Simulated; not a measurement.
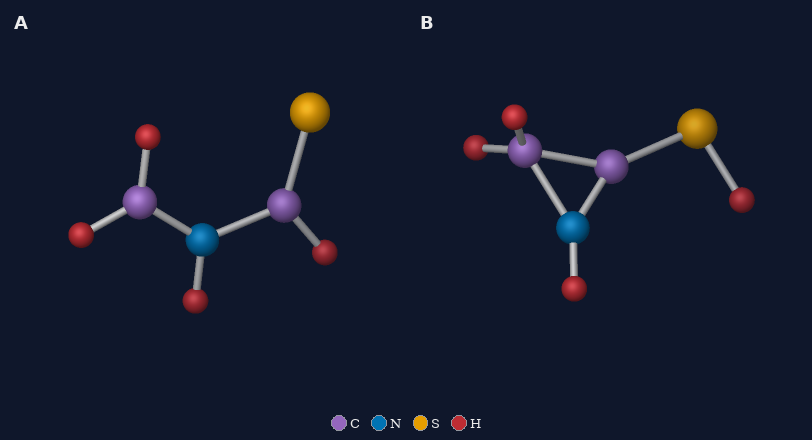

2 stationary structures of one formula. State: charge +1, singlet. Geometries: PBE-D4/def2-SVP. Electronic energies: PBE-D4/def2-SVP, without zero-point energy. No frequency run is at hand to confirm each as a minimum. Each is one conformer, not always the lowest.

### Rank them by energy, lowest first.

A is lowest (Cs); B lies 42.2 kJ/mol above it (Cs).

Timing: of two timed runs behind this (inputs of 8 atoms), the shorter took 34 s of wall time and the longer 46 s, on 2 threads of Arm Neoverse N1. The hosts were shared, so the times are rough. The program was a development build.
